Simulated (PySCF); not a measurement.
# Two runs on CH$_{9}$OPSi$_{2}$

System: CH$_{9}$OPSi$_{2}$, SMILES [SiH3]OC[SiH2]P.
Method of run A: GIAO PBE0/6-31G* NMR shielding, non-relativistic, gas phase (PySCF 2.14.0).

The geometry comes from this level: PBE0-D3(BJ)/def2-SVP. Text and figures count atoms from 1; the logs count them from 0 in places.

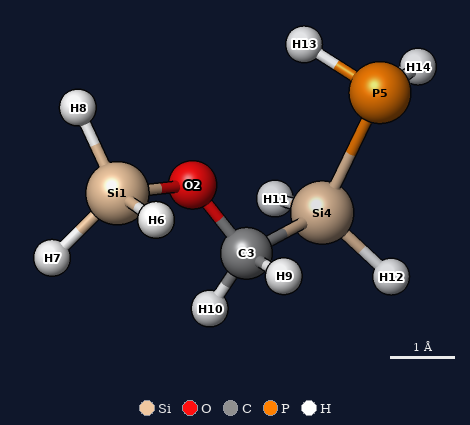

Figure 1. The structure (ball-and-stick view, seen at a tilt; atoms are numbered from 1 in the order of the input). Bond lengths as drawn: C–H 1.11 Å, C–O 1.41 Å, C–Si 1.90 Å, H–P 1.43 Å, H–Si 1.49 to 1.50 Å, O–Si 1.67 Å and P–Si 2.26 Å.

The input, run A:
```
{"job": {"kind": "nmr", "xc": "PBE0", "basis": "6-31G*", "pop": true}, "charge": 0, "multiplicity": 1}
Si     1.611207     1.560578    -0.910814
O      0.541084     0.486516    -0.211729
C     -0.374941    -0.280611    -0.966756
Si    -1.394173    -1.310426     0.262509
P     -2.179491     0.172574     1.776792
H      0.872288     2.583866    -1.714881
H      2.563442     0.843171    -1.815545
H      2.347821     2.206746     0.207429
H     -1.055631     0.365463    -1.555900
H      0.143554    -0.940088    -1.690533
H     -0.541069    -2.383316     0.859292
H     -2.546614    -1.949542    -0.446582
H     -0.909547     0.307714     2.413039
H     -2.640556    -0.830489     2.684775
```

The first line tells a small driver script what to run in PySCF; the rest is the geometry in Å.

Command:
```bash
OMP_NUM_THREADS=1 python <driver script> task.json out
```

Hardware: 1 CPU thread, shared host.

Output (run A):
```
coarse grid: 12624 points
cycle   1  E = -1038.5105619192  dE =  1.090e-01  |g| = 6.018e-01  |ddm| = 3.185e+00
cycle   2  E = -1038.3745546719  dE =  1.360e-01  |g| = 1.022e+00  |ddm| = 1.486e+00
cycle   3  E = -1038.5838206758  dE = -2.093e-01  |g| = 5.128e-02  |ddm| = 1.020e+00
cycle   4  E = -1038.5843610654  dE = -5.404e-04  |g| = 2.081e-02  |ddm| = 8.881e-02
cycle   5  E = -1038.5845174463  dE = -1.564e-04  |g| = 4.385e-03  |ddm| = 3.899e-02
cycle   6  E = -1038.5845238965  dE = -6.450e-06  |g| = 6.144e-04  |ddm| = 7.080e-03
final grid: 106544 points
cycle   7  E = -1038.5182226014  dE = -5.747e-06  |g| = 7.319e-03  |ddm| = 1.657e-02
cycle   8  E = -1038.5182122665  dE =  1.033e-05  |g| = 1.035e-02  |ddm| = 1.377e-02
cycle   9  E = -1038.5182344637  dE = -2.220e-05  |g| = 8.733e-04  |ddm| = 7.868e-03
cycle  10  E = -1038.5182346494  dE = -1.857e-07  |g| = 1.104e-04  |ddm| = 9.804e-04
cycle  11  E = -1038.5182346524  dE = -2.935e-09  |g| = 3.594e-05  |ddm| = 1.673e-04
cycle  12  E = -1038.5182346528  dE = -3.733e-10  |g| = 8.659e-06  |ddm| = 5.657e-05
converged SCF energy = -1038.5182346528

GIAO shielding tensors (ppm)
atom      isotropic    diamagn.    paramagn.     s11        s22        s33       span
  0 Si     414.842     881.236    -466.394    369.139    374.057    501.331    132.192
  1 O      340.559     393.004     -52.445    302.766    338.249    380.663     77.896
  2 C      141.415     244.505    -103.091    114.537    120.167    189.541     75.004
  3 Si     432.832     881.589    -448.757    398.739    435.743    464.013     65.275
  4 P      631.203     966.848    -335.644    586.547    594.937    712.126    125.579
  5 H       26.930      29.134      -2.204     23.592     25.418     31.780      8.189
  6 H       26.899      29.096      -2.196     23.492     25.190     32.016      8.524
  7 H       26.889      29.496      -2.607     23.395     25.291     31.979      8.584
  8 H       28.588      29.615      -1.028     24.304     28.174     33.285      8.981
  9 H       28.343      29.452      -1.110     23.763     28.089     33.177      9.414
 10 H       27.156      29.615      -2.459     23.585     25.393     32.490      8.905
 11 H       27.554      28.652      -1.098     24.373     25.429     32.860      8.487
 12 H       30.036      30.662      -0.626     24.283     28.712     37.113     12.829
 13 H       30.507      28.671       1.837     25.790     26.746     38.985     13.195
```

The input of run B differs as follows (lines with − go, lines with + come):
```diff
-"basis": "6-31G*"
+"basis": "cc-pVDZ"
```

Predict how the results change.

The total energy of run B is 38.1 kcal/mol lower, which measures the change of settings and not a stability. The dipole moment goes from 1.38 to 1.16 D. Of all shieldings, the largest change is that of Si1, by +24.1 ppm. The number of SCF iterations is the same. The basis functions go from 100 to 127.

Output (run B):
```
coarse grid: 12624 points
cycle   1  E = -1038.4907969374  dE =  1.526e-01  |g| = 5.995e-01  |ddm| = 6.248e+00
cycle   2  E = -1038.3511719285  dE =  1.396e-01  |g| = 1.030e+00  |ddm| = 2.127e+00
cycle   3  E = -1038.5616207878  dE = -2.104e-01  |g| = 5.369e-02  |ddm| = 1.312e+00
cycle   4  E = -1038.5622285257  dE = -6.077e-04  |g| = 2.010e-02  |ddm| = 1.439e-01
cycle   5  E = -1038.5623704904  dE = -1.420e-04  |g| = 4.590e-03  |ddm| = 6.647e-02
cycle   6  E = -1038.5623781580  dE = -7.668e-06  |g| = 6.227e-04  |ddm| = 1.277e-02
final grid: 106544 points
cycle   7  E = -1038.5789374102  dE = -5.421e-06  |g| = 6.639e-03  |ddm| = 3.811e-02
cycle   8  E = -1038.5789282653  dE =  9.145e-06  |g| = 9.586e-03  |ddm| = 2.229e-02
cycle   9  E = -1038.5789466958  dE = -1.843e-05  |g| = 7.996e-04  |ddm| = 1.248e-02
cycle  10  E = -1038.5789468515  dE = -1.557e-07  |g| = 1.292e-04  |ddm| = 1.533e-03
cycle  11  E = -1038.5789468558  dE = -4.289e-09  |g| = 3.110e-05  |ddm| = 3.076e-04
cycle  12  E = -1038.5789468561  dE = -2.779e-10  |g| = 8.482e-06  |ddm| = 9.173e-05
converged SCF energy = -1038.5789468561

GIAO shielding tensors (ppm)
atom      isotropic    diamagn.    paramagn.     s11        s22        s33       span
  0 Si     438.939     881.863    -442.924    395.472    398.810    522.536    127.064
  1 O      346.057     388.130     -42.073    312.134    342.967    383.069     70.935
  2 C      142.236     242.651    -100.415    112.193    121.480    193.035     80.843
  3 Si     453.065     883.389    -430.325    418.634    453.107    487.453     68.819
  4 P      652.890     967.150    -314.260    609.078    623.945    725.646    116.568
  5 H       26.589      29.244      -2.655     23.242     25.024     31.500      8.259
  6 H       26.546      29.201      -2.654     23.173     24.697     31.769      8.596
  7 H       26.524      29.581      -3.057     22.944     24.951     31.677      8.733
  8 H       27.778      29.999      -2.221     23.276     27.435     32.623      9.347
  9 H       27.516      29.822      -2.306     22.942     27.327     32.279      9.337
 10 H       26.616      29.909      -3.293     22.914     24.699     32.236      9.322
 11 H       27.074      28.764      -1.690     23.844     24.822     32.558      8.713
 12 H       29.553      30.325      -0.772     23.740     28.291     36.629     12.889
 13 H       30.024      27.973       2.051     25.199     26.355     38.518     13.318
```

The two runs side by side:

```tsv
quantity	run A	run B
outcome	converged	converged
total energy (hartree)	−1038.518235	−1038.578947
HOMO (eV)	−7.33	−7.34
LUMO (eV)	0.30	0.32
dipole moment (D)	1.38	1.16
shielding of Si1 (ppm)	414.8	438.9
shielding of O2 (ppm)	340.6	346.1
shielding of C3 (ppm)	141.4	142.2
shielding of Si4 (ppm)	432.8	453.1
shielding of P5 (ppm)	631.2	652.9
shielding of H9 (ppm)	28.6	27.8
shielding of H10 (ppm)	28.3	27.5
SCF iterations	12	12
basis functions	100	127
wall time (shared host)	15 s	20 s
```

Hardware used for the timed runs behind this: one thread of Arm Neoverse N1. The machines were shared with other jobs.
